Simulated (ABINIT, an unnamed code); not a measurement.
## HfO2 (P-3m1): zone-centre phonons

Aim: the zone-centre modes of HfO2 (P-3m1).

Main program and level: ABINIT 10.8.3; DFT LDA, scalar-relativistic, plane waves, PseudoDojo norm-conserving pseudopotentials.

The structure was built from a prototype and need not be the compound's stable phase.

### 1. Starting point

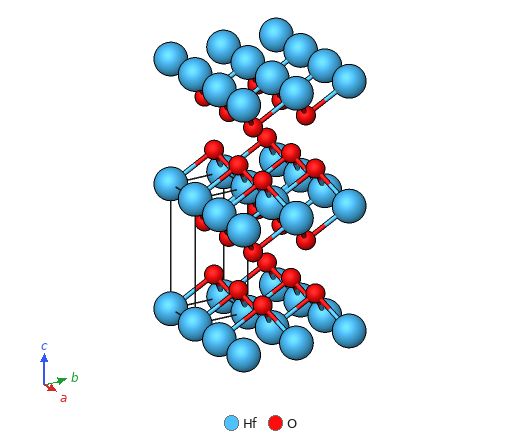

Start, viewed slightly off an axis; hafnium blue, oxygen red. 3×2×2 cells are drawn. Bonds to atoms that aren't drawn are left out. Some periodic images of atoms are drawn too.

Coordinates:

```cif
data_structure
_symmetry_space_group_name_H-M 'P 1'
_symmetry_Int_Tables_number 1
_cell_length_a 3.0595
_cell_length_b 3.0595
_cell_length_c 4.9564
_cell_angle_alpha 90.000
_cell_angle_beta 90.000
_cell_angle_gamma 120.000
_cell_volume 40.18
loop_
_atom_site_label
_atom_site_type_symbol
_atom_site_fract_x
_atom_site_fract_y
_atom_site_fract_z
_atom_site_occupancy
Hf1 Hf 0.00000 0.00000 0.00000 1
O2 O 0.33333 0.66667 0.25000 1
O3 O 0.66667 0.33333 0.75000 1
```

### 2. A first look

A first run with smearing and empty bands tells whether the crystal has a gap, which decides between fixed occupations and smearing later on.

Input file probe.abi:

```
# ground state
tolvrs 1.0d-08
prtden 1
prtwf 1

# basis, mesh and filling
ecut 36.0
ngkpt 6 6 4
nshiftk 1
shiftk 0.0 0.0 0.0
istwfk *1
occopt 7
tsmear 0.005
nband 19
nstep 100
diemac 9.0
prtebands 0
prtgsr 0
useylm 1

# cell and atoms
acell 3*1.0 Angstrom
rprim 
    3.059497273 0.0 0.0
    -1.529748637 2.649602361 0.0
    0.0 0.0 4.95639
ntypat 2
znucl 72 8
natom 3
typat 1 2 2
xred 
    0.0 0.0 0.0
    1/3 2/3 0.25
    2/3 1/3 0.75
pp_dirpath "./pseudo"
pseudos "Hf.upf, O.upf"
```

Command:

```console
OMP_NUM_THREADS=1 mpirun -n 8 abinit probe.abi > probe.log
```

Numbers of over 12 decimals in the logs are rounded to 6 here.

probe.abo, the main output file:

```text
[banners, grids, parts of the stress and lines that vanish by symmetry left out]
- input  file    -> probe.abi
- output file    -> probe.abo
- root for input  files -> probei
[...]
Symmetries : space group P-3 m 1 (#164); Bravais hP (primitive hexag.)
[...]
mpw =        2834          nfft =       55296          nkpt =          24
[...]
== DATASET  1 ==================================================================
[...]
cutoff_energies: {ecut:  36.0, pawecutdg:  -1.0, }
[...]
ETOT  1  -89.299800705136    -8.930E+01 1.254E-01 1.329E+03
 ETOT  2  -88.334003635663     9.658E-01 2.393E-02 6.261E+03
 ETOT  3  -89.624521933363    -1.291E+00 2.114E-02 5.541E+01
 ETOT  4  -89.632052957887    -7.531E-03 1.616E-02 1.503E+01
 ETOT  5  -89.632924920474    -8.720E-04 9.496E-03 4.621E+00
[...]
ETOT 10  -89.633758233307    -8.654E-12 6.901E-05 2.157E-08
 ETOT 11  -89.633758233309    -2.430E-12 2.100E-05 1.934E-10
 At SCF step   11       vres2   =  1.93E-10 < tolvrs=  1.00E-08 =>converged.
[...]
sigma(1 1)=  9.33372193E-05  sigma(3 2)=  0.00000000E+00
  sigma(2 2)=  9.33372212E-05  sigma(3 1)=  0.00000000E+00
  sigma(3 3)=  1.46122260E-03  sigma(2 1)=  2.14233782E-12
[...]
convergence: {deltae: -2.430E-12, res2:  1.934E-10, residm:  2.100E-05, diffor: null, }
etotal    :  -8.96337582E+01
[...]
sigma(1 1)=  9.33372193E-05  sigma(3 2)=  0.00000000E+00
  sigma(2 2)=  9.33372212E-05  sigma(3 1)=  0.00000000E+00
  sigma(3 3)=  1.46122260E-03  sigma(2 1)=  2.14233782E-12
[...]
- sigma(1 1)=  2.74607580E+00  sigma(3 2)=  0.00000000E+00
- sigma(2 2)=  2.74607586E+00  sigma(3 1)=  0.00000000E+00
- sigma(3 3)=  4.29906531E+01  sigma(2 1)=  6.30297547E-08
[...]
fcart     -0.0000000000E+00  4.5890023140E-27  4.6259292693E-18
           strten      9.3337219295E-05  9.3337221242E-05  1.4612225985E-03
================================================================================

[key lines of the parts left out:]
pressure_GPa:  -1.6161E+01
```

Elapsed: 7.7 s, on 8 MPI ranks of Arm Neoverse V1, shared host; 61 s of CPU time.

Numbers from this step:

```
volume per atom   : 13.39 Å³
pressure          : -16.16 GPa
gap on the k-mesh : 2.945 eV
```

A gap of 2.9 eV opens on this mesh, so the crystal is taken as an insulator; the printed pressure holds the stress of the finite basis too.

### 3. Rough relaxation

The typed start is rough, so a first relaxation with smearing and loose thresholds takes it towards rest cheaply.

Input file prerelax.abi:

```
# relaxation
ionmov 2
optcell 2
dilatmx 1.15
chkdilatmx 0
ntime 40
tolmxf 3.0d-04
tolvrs 1.0d-10
prtwf 0
prtden 0
chksymtnons 0

# basis, mesh and filling
ecut 36.0
ecutsm 3.0
ngkpt 6 6 4
nshiftk 1
shiftk 0.0 0.0 0.0
istwfk *1
occopt 7
tsmear 0.005
nband 19
nstep 100
diemac 9.0
prtebands 0
prtgsr 0
useylm 1

# cell and atoms
acell 3*1.0 Angstrom
rprim 
    3.059497273 0.0 0.0
    -1.529748637 2.649602361 0.0
    0.0 0.0 4.95639
ntypat 2
znucl 72 8
natom 3
typat 1 2 2
xred 
    0.0 0.0 0.0
    1/3 2/3 0.25
    2/3 1/3 0.75
pp_dirpath "./pseudo"
pseudos "Hf.upf, O.upf"
```

Command:

```console
OMP_NUM_THREADS=1 mpirun -n 8 abinit prerelax.abi > prerelax.log
```

prerelax.abo, the main output file:

```text
[banners, grids, parts of the stress and lines that vanish by symmetry left out]
- input  file    -> prerelax.abi
- output file    -> prerelax.abo
- root for input  files -> prerelaxi
[...]
Symmetries : space group P-3 m 1 (#164); Bravais hP (primitive hexag.)
[...]
mpw =        4278          nfft =       77760          nkpt =          24
[...]
== DATASET  1 ==================================================================
[...]
cutoff_energies: {ecut:  36.0, pawecutdg:  -1.0, }
[...]
ETOT  1  -89.293669002095    -8.929E+01 1.292E-01 1.878E+03
 ETOT  2  -88.311109105235     9.826E-01 1.558E-02 8.941E+03
 ETOT  3  -89.623928303475    -1.313E+00 3.768E-02 7.491E+01
 ETOT  4  -89.631252091875    -7.324E-03 6.046E-03 2.269E+01
 ETOT  5  -89.632206141225    -9.540E-04 1.758E-03 6.775E+00
[...]
At SCF step   12       vres2   =  5.33E-13 < tolvrs=  1.00E-10 =>converged.
[...]
ETOT  8  -89.679088970566     3.695E-12 1.097E-04 1.907E-11
 At SCF step    8       vres2   =  1.91E-11 < tolvrs=  1.00E-10 =>converged.
[...]
sigma(1 1)=  4.14158556E-07  sigma(3 2)=  0.00000000E+00
  sigma(2 2)=  4.14160516E-07  sigma(3 1)=  0.00000000E+00
  sigma(3 3)=  1.12489187E-06  sigma(2 1)=  2.15611416E-12
[...]
convergence: {deltae:  3.695E-12, res2:  1.907E-11, residm:  1.097E-04, diffor: null, }
etotal    :  -8.96790890E+01
[...]
At Broyd/MD step  12, gradients are converged :
[...]
sigma(1 1)=  4.14158556E-07  sigma(3 2)=  0.00000000E+00
  sigma(2 2)=  4.14160516E-07  sigma(3 1)=  0.00000000E+00
  sigma(3 3)=  1.12489187E-06  sigma(2 1)=  2.15611416E-12
[...]
- sigma(1 1)=  1.21849654E-02  sigma(3 2)=  0.00000000E+00
- sigma(2 2)=  1.21850231E-02  sigma(3 1)=  0.00000000E+00
- sigma(3 3)=  3.30954615E-02  sigma(2 1)=  6.34350685E-08
[...]
fcart     -0.0000000000E+00  1.3257628002E-26 -1.1293772630E-21
           strten      4.1415855593E-07  4.1416051551E-07  1.1248918727E-06
================================================================================

[key lines of the parts left out:]
pressure_GPa:  -1.9155E-02
Total energy (etotal) [Ha]= -8.96790889705656E+01
```

It took 98 s on 8 MPI ranks; 13 min of CPU time.

Step by step:

```csv
step,energy less that of the first step (eV),largest force (eV/Å),volume (Å³)
1,0.0000,4.2419,40.18
2,-0.6636,2.7396,38.31
3,-1.1479,0.3797,36.56
4,-1.2217,0.1370,37.02
5,-1.2368,0.1330,37.54
6,-1.2378,0.1485,37.66
7,-1.2418,0.1897,38.20
8,-1.2461,0.1813,38.84
9,-1.2508,0.0982,39.61
10,-1.2522,0.0196,39.94
11,-1.2523,0.0035,39.93
12,-1.2523,0.0009,39.89
```

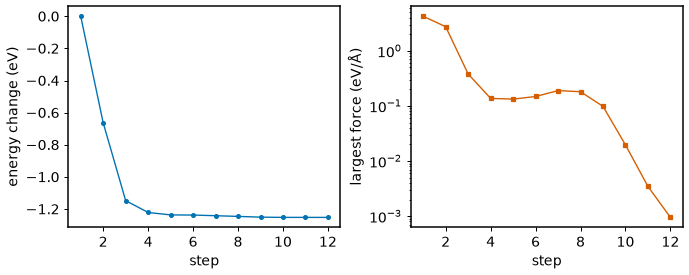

Energy and largest force along the relaxation.

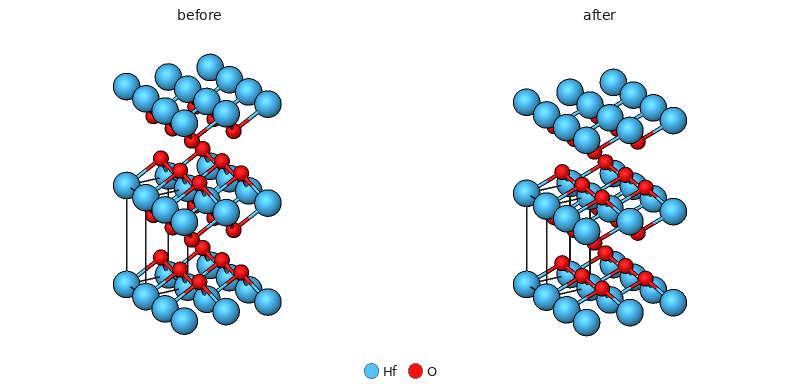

Before and after, at one scale. Bonds to atoms that aren't drawn are left out.

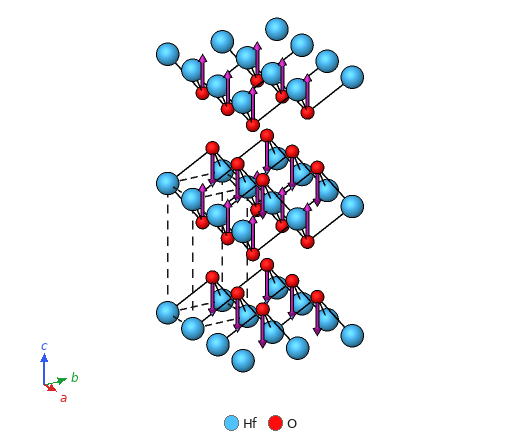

Displacements in the relaxation, exaggerated, measured against the changing cell; the longest in the cell stands for 0.20 Å. Bonds to atoms that aren't drawn are left out. 3×2×2 cells are drawn. Some periodic images of atoms are drawn too.

```csv
"conventional cell, symmetrised",before,after,change
a (Å),3.059,3.177,+3.8 %
b (Å),3.059,3.177,+3.8 %
c (Å),4.956,4.563,-7.9 %
volume (Å³/atom),13.39,13.30,-0.7 %
```

The atoms that moved most (Å, as changes of fractional coordinates times the final cell):

```csv
atom,dx,dy,dz,length
O2,0.000,0.000,-0.197,0.197
O3,0.000,0.000,0.197,0.197
```

The relaxed structure:

```xyz
3
Lattice="3.1770 0.0000 0.0000 -1.5885 2.7514 0.0000 0.0000 0.0000 4.5629" Properties=species:S:1:pos:R:3 pbc="T T T"
Hf    0.0000    0.0000    0.0000
O     0.0000    1.8343    0.9441
O     1.5885    0.9171    3.6188
```

Numbers from this step:

```
volume per atom   : 13.30 Å³
pressure          : -0.01916 GPa
gap on the k-mesh : 4.611 eV
```

The volume changes by -0.7 % in this run and stands -0.7 % from the first cell.

### 4. Relaxing the cell and atoms

The harmonic expansion needs vanishing forces, and a free crystal bears no stress, so cell and atoms are brought to rest. Stress is more sensitive to the basis than forces are: the last 3 Ha under the cutoff are smoothed with ecutsm, and the cutoff is raised above that of the later runs.

Input file relax.abi:

```
# relaxation
ionmov 2
optcell 2
dilatmx 1.08
ntime 40
tolmxf 1.0d-05
tolvrs 1.0d-14
prtwf 0
prtden 0
chksymtnons 0

# basis, mesh and filling
ecut 44.0
ecutsm 3.0
ngkpt 9 9 4
nshiftk 1
shiftk 0.0 0.0 0.0
istwfk *1
occopt 1
nband 12
nstep 100
diemac 9.0
prtebands 0
prtgsr 0
useylm 1

# cell and atoms
acell 3*1.0 Angstrom
rprim 
    3.177047977 0.0 0.0
    -1.588523989 2.751404257 0.0
    0.0 0.0 4.562909624
ntypat 2
znucl 72 8
natom 3
typat 1 2 2
xred 
    0.0 0.0 0.0
    1/3 2/3 0.2069161954
    2/3 1/3 0.7930838046
pp_dirpath "./pseudo"
pseudos "Hf.upf, O.upf"
```

Command:

```console
OMP_NUM_THREADS=1 mpirun -n 8 abinit relax.abi > relax.log
```

relax.abo, the main output file:

```text
[banners, grids, parts of the stress and lines that vanish by symmetry left out]
- input  file    -> relax.abi
- output file    -> relax.abo
- root for input  files -> relaxi
[...]
Symmetries : space group P-3 m 1 (#164); Bravais hP (primitive hexag.)
[...]
mpw =        4780          nfft =       96000          nkpt =          43
[...]
== DATASET  1 ==================================================================
[...]
cutoff_energies: {ecut:  44.0, pawecutdg:  -1.0, }
[...]
ETOT  1  -89.390809336861    -8.939E+01 2.420E-01 9.733E+02
 ETOT  2  -89.397757932186    -6.949E-03 7.163E-03 1.414E+03
 ETOT  3  -89.668383679500    -2.706E-01 2.900E-03 7.552E+01
 ETOT  4  -89.679960856661    -1.158E-02 7.721E-05 3.402E+00
 ETOT  5  -89.680515208015    -5.544E-04 5.812E-06 1.519E-02
[...]
At SCF step   15       vres2   =  1.05E-16 < tolvrs=  1.00E-14 =>converged.
[...]
sigma(1 1)=  8.88354604E-07  sigma(3 2)=  0.00000000E+00
  sigma(2 2)=  8.88355634E-07  sigma(3 1)=  0.00000000E+00
  sigma(3 3)=  1.33914422E-06  sigma(2 1)=  2.07641995E-12
[...]
convergence: {deltae:  4.263E-13, res2:  1.048E-16, residm:  6.375E-20, diffor: null, }
etotal    :  -8.96805170E+01
[...]
ETOT  1  -89.680516769616    -8.968E+01 1.268E-06 5.224E-03
[...]
At SCF step   10       vres2   =  6.30E-15 < tolvrs=  1.00E-14 =>converged.
[...]
sigma(1 1)=  5.16795353E-08  sigma(3 2)=  0.00000000E+00
  sigma(2 2)=  5.16805650E-08  sigma(3 1)=  0.00000000E+00
  sigma(3 3)=  8.36249854E-07  sigma(2 1)=  2.07665586E-12
[...]
convergence: {deltae:  7.248E-13, res2:  6.295E-15, residm:  1.320E-18, diffor: null, }
etotal    :  -8.96805170E+01
[...]
ETOT  1  -89.680516947450    -8.968E+01 1.593E-11 1.152E-03
[...]
At SCF step   10       vres2   =  6.62E-16 < tolvrs=  1.00E-14 =>converged.
[...]
sigma(1 1)= -2.98957169E-07  sigma(3 2)=  0.00000000E+00
  sigma(2 2)= -2.98956139E-07  sigma(3 1)=  0.00000000E+00
  sigma(3 3)=  5.33796490E-07  sigma(2 1)=  2.07683953E-12
[...]
convergence: {deltae: -2.558E-13, res2:  6.620E-16, residm:  2.491E-19, diffor: null, }
etotal    :  -8.96805170E+01
[...]
ETOT  1  -89.680516938261    -8.968E+01 8.806E-11 7.730E-04
[...]
At SCF step   10       vres2   =  5.88E-16 < tolvrs=  1.00E-14 =>converged.
[...]
sigma(1 1)= -4.91989929E-07  sigma(3 2)=  0.00000000E+00
  sigma(2 2)= -4.91988899E-07  sigma(3 1)=  0.00000000E+00
  sigma(3 3)=  2.02104430E-07  sigma(2 1)=  2.07711417E-12
[...]
convergence: {deltae:  9.948E-14, res2:  5.876E-16, residm:  2.344E-19, diffor: null, }
etotal    :  -8.96805170E+01
[...]
ETOT  1  -89.680516795404    -8.968E+01 1.996E-09 1.319E-03
[...]
sigma(1 1)= -4.43373516E-07  sigma(3 2)=  0.00000000E+00
  sigma(2 2)= -4.43372486E-07  sigma(3 1)=  0.00000000E+00
[...]
convergence: {deltae: -6.395E-13, res2:  4.257E-16, residm:  7.717E-20, diffor: null, }
etotal    :  -8.96805170E+01
[...]
ETOT  1  -89.680516642053    -8.968E+01 2.644E-08 3.169E-03
[...]
convergence: {deltae:  1.052E-12, res2:  7.822E-17, residm:  6.490E-20, diffor: null, }
etotal    :  -8.96805170E+01
[...]
ETOT  1  -89.680516336690    -8.968E+01 3.496E-07 6.896E-03
[...]
convergence: {deltae:  1.350E-12, res2:  1.353E-16, residm:  7.139E-20, diffor: null, }
etotal    :  -8.96805171E+01
[...]
ETOT  1  -89.680515795114    -8.968E+01 6.239E-06 1.170E-02
[...]
convergence: {deltae:  8.242E-13, res2:  6.401E-16, residm:  2.246E-19, diffor: null, }
etotal    :  -8.96805171E+01
[...]
ETOT  1  -89.680515382470    -8.968E+01 8.381E-05 1.322E-02
[...]
convergence: {deltae: -7.105E-13, res2:  9.184E-16, residm:  2.665E-19, diffor: null, }
etotal    :  -8.96805171E+01
[...]
ETOT  1  -89.680516442359    -8.968E+01 6.877E-09 3.852E-03
[...]
At SCF step   11       vres2   =  3.57E-16 < tolvrs=  1.00E-14 =>converged.
[...]
sigma(2 2)=  4.37216353E-07  sigma(3 1)=  0.00000000E+00
  sigma(3 3)=  1.08425574E-07  sigma(2 1)=  2.08059326E-12
[...]
convergence: {deltae: -1.492E-12, res2:  3.573E-16, residm:  2.099E-19, diffor: null, }
etotal    :  -8.96805171E+01
[...]
ETOT  1  -89.680517070763    -8.968E+01 5.788E-11 3.738E-04
[...]
ETOT  9  -89.680517098894    -1.450E-12 2.232E-18 1.646E-14
 ETOT 10  -89.680517098893     1.322E-12 6.427E-20 1.243E-16
 At SCF step   10       vres2   =  1.24E-16 < tolvrs=  1.00E-14 =>converged.
[...]
sigma(1 1)=  9.88710389E-08  sigma(3 2)=  0.00000000E+00
  sigma(2 2)=  9.88720705E-08  sigma(3 1)=  0.00000000E+00
  sigma(3 3)=  5.30277217E-08  sigma(2 1)=  2.08068295E-12
[...]
convergence: {deltae:  1.322E-12, res2:  1.243E-16, residm:  6.427E-20, diffor: null, }
etotal    :  -8.96805171E+01
[...]
At Broyd/MD step  11, gradients are converged :
[...]
sigma(1 1)=  9.88710389E-08  sigma(3 2)=  0.00000000E+00
  sigma(2 2)=  9.88720705E-08  sigma(3 1)=  0.00000000E+00
  sigma(3 3)=  5.30277217E-08  sigma(2 1)=  2.08068295E-12
[...]
- sigma(1 1)=  2.90888639E-03  sigma(3 2)=  0.00000000E+00
- sigma(2 2)=  2.90891674E-03  sigma(3 1)=  0.00000000E+00
- sigma(3 3)=  1.56012944E-03  sigma(2 1)=  6.12158059E-08
[...]
fcart     -0.0000000000E+00 -0.0000000000E+00 -0.0000000000E+00
           strten      9.8871038858E-08  9.8872070527E-08  5.3027721684E-08
================================================================================

[key lines of the parts left out:]
pressure_GPa:  -2.4593E-03
Total energy (etotal) [Ha]= -8.96805170988931E+01
```

Wall time 2.4 min (8 MPI ranks); 20 min of CPU time.

The steps of the relaxation:

```csv
step,energy less that of the first step (eV),largest force (eV/Å),volume (Å³)
1,0.0000,0.0018,39.89
2,0.0000,0.0000,39.88
3,0.0000,0.0011,39.88
4,0.0000,0.0021,39.88
5,0.0000,0.0032,39.87
6,0.0000,0.0034,39.87
7,0.0000,0.0029,39.86
8,0.0000,0.0016,39.86
9,0.0000,0.0002,39.85
10,0.0000,0.0004,39.85
11,0.0000,0.0002,39.84
```

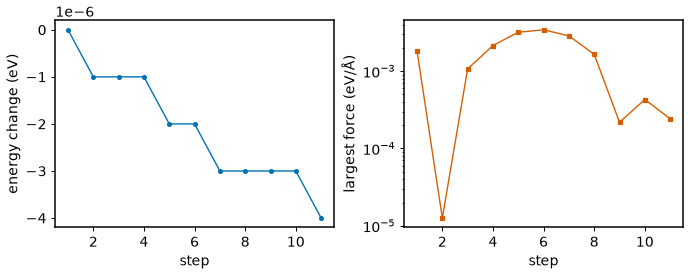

Energy and largest force along the relaxation.

```csv
"conventional cell, symmetrised",before,after,change
a (Å),3.177,3.177,-0.0 %
b (Å),3.177,3.177,-0.0 %
c (Å),4.563,4.558,-0.1 %
volume (Å³/atom),13.30,13.28,-0.1 %
```

The relaxed structure:

```xyz
3
Lattice="3.1770 0.0000 0.0000 -1.5885 2.7514 0.0000 0.0000 0.0000 4.5582" Properties=species:S:1:pos:R:3 pbc="T T T"
Hf    0.0000    0.0000    0.0000
O     0.0000    1.8342    0.9440
O     1.5885    0.9171    3.6142
```

Read from the output:

| Item | Value |
| --- | --- |
| volume per atom | 13.28 Å³ |
| pressure | -0.002459 GPa |

The volume changes by -0.1 % in this run and stands -0.8 % from the first cell.

### 5. Ground state

The response is built on these wavefunctions, so the potential is converged far more tightly than an energy would need. The mesh is shifted off Γ, since shifted meshes converge sums over the zone faster.

Input file gs.abi:

```
# ground state
tolvrs 1.0d-16
prtden 1
prtwf 1

# basis, mesh and filling
ecut 36.0
ngkpt 9 9 4
nshiftk 1
shiftk 0.0 0.0 0.5
istwfk *1
occopt 1
nband 12
nstep 100
diemac 9.0
prtebands 0
prtgsr 0
useylm 1

# cell and atoms
acell 3*1.0 Angstrom
rprim 
    3.177008018 0.0 0.0
    -1.588504009 2.751369652 0.0
    0.0 0.0 4.558193813
ntypat 2
znucl 72 8
natom 3
typat 1 2 2
xred 
    0.0 0.0 0.0
    1/3 2/3 0.2071071478
    2/3 1/3 0.7928928522
pp_dirpath "./pseudo"
pseudos "Hf.upf, O.upf"
```

Command:

```console
OMP_NUM_THREADS=1 mpirun -n 8 abinit gs.abi > gs.log
```

gs.abo, the main output file:

```text
[banners, grids, parts of the stress and lines that vanish by symmetry left out]
- input  file    -> gs.abi
- output file    -> gs.abo
- root for input  files -> gsi
[...]
Symmetries : space group P-3 m 1 (#164); Bravais hP (primitive hexag.)
[...]
mpw =        2790          nfft =       62208          nkpt =          38
[...]
== DATASET  1 ==================================================================
[...]
cutoff_energies: {ecut:  36.0, pawecutdg:  -1.0, }
[...]
ETOT  1  -89.390071453132    -8.939E+01 2.534E-01 6.591E+02
 ETOT  2  -89.365419700360     2.465E-02 1.619E-02 1.028E+03
 ETOT  3  -89.668657615227    -3.032E-01 2.356E-03 4.502E+01
 ETOT  4  -89.679321722158    -1.066E-02 1.005E-04 1.977E+00
 ETOT  5  -89.679812478546    -4.908E-04 5.340E-06 5.338E-03
[...]
ETOT 14  -89.679813683475     4.121E-13 2.466E-18 1.115E-15
 ETOT 15  -89.679813683476    -7.674E-13 1.229E-19 3.686E-17
 At SCF step   15       vres2   =  3.69E-17 < tolvrs=  1.00E-16 =>converged.
[...]
sigma(1 1)=  3.21452585E-05  sigma(3 2)=  0.00000000E+00
  sigma(2 2)=  3.21452553E-05  sigma(3 1)=  0.00000000E+00
  sigma(3 3)=  3.23589421E-05  sigma(2 1)=  0.00000000E+00
[...]
convergence: {deltae: -7.674E-13, res2:  3.686E-17, residm:  1.229E-19, diffor: null, }
etotal    :  -8.96798137E+01
[...]
sigma(1 1)=  3.21452585E-05  sigma(3 2)=  0.00000000E+00
  sigma(2 2)=  3.21452553E-05  sigma(3 1)=  0.00000000E+00
  sigma(3 3)=  3.23589421E-05  sigma(2 1)=  0.00000000E+00
[...]
- sigma(1 1)=  9.45746157E-01  sigma(3 2)=  0.00000000E+00
- sigma(2 2)=  9.45746062E-01  sigma(3 1)=  0.00000000E+00
- sigma(3 3)=  9.52032947E-01  sigma(2 1)=  0.00000000E+00
[...]
fcart     -3.8271956812E-27  2.2096324565E-27 -0.0000000000E+00
           strten      3.2145258490E-05  3.2145255276E-05  3.2358942149E-05
================================================================================

[key lines of the parts left out:]
pressure_GPa:  -9.4784E-01
```

It took 11 s on 8 MPI ranks.

Read from the output:

```yaml
pressure: -0.9478 GPa
```

The cell stands at -0.95 GPa: the relaxation ran with a smoothed and higher cutoff and on another k mesh.

(Part 1 of 3 ends here.)

[Host names and launcher messages were left out of these logs when they were recorded.]

[Logs are printed without paths, hosts, clocks, repeated set-up lines and the standing remarks that a program may print on its own settings, such as how far it seeks lower states.]

[Hosts, paths, dates, database ids (printed as entryN), source tags and the programs' standing remarks are cut or masked in the printed files.]
